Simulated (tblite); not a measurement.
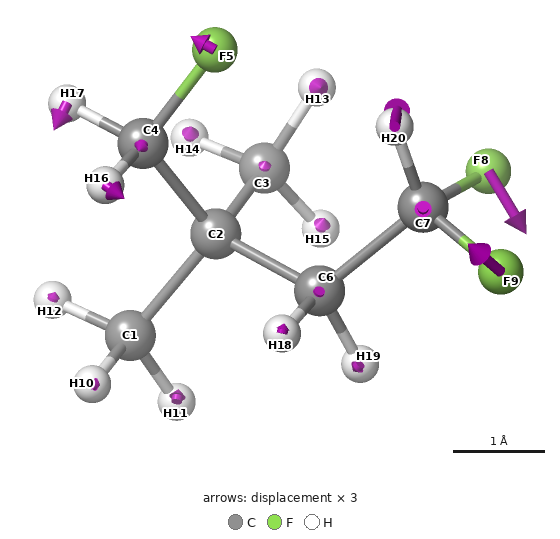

A relaxation of C6H11F3. The starting structure is drawn; purple arrows show the displacements, magnified 3 times. The two geometries are superimposed by the best rigid fit.

A ball-and-stick model, seen at a tilt.

Computed with tblite, GFN2-xTB geometry optimisation, gas phase. 

Question: What did the optimiser do to the structure, and how much energy did it gain?

Answer: The largest moves after the best rigid fit, 0.27 Å, are those of F8 and H20. By element the largest moves are H 0.27 Å, F 0.27 Å, C 0.06 Å. Near-neighbour distances that change, for instance: C1–H12 1.107 → 1.087 Å, C2–C6 1.550 → 1.540 Å, C4–F5 1.365 → 1.375 Å, C1–H10 1.096 → 1.088 Å. Bond angles that change, for instance: H16–C4–H17 107.4° → 109.7°, H14–C3–H15 106.3° → 108.6°. Over 72 geometry steps the energy falls by 6.25 kJ/mol.

The GFN2-xTB geometry optimisation behind this (20 atoms in its input) needed 0.79 s of wall time on one thread of Arm Neoverse N1, with a peak memory of 0.18 GiB. The host was shared, so the time is rough.
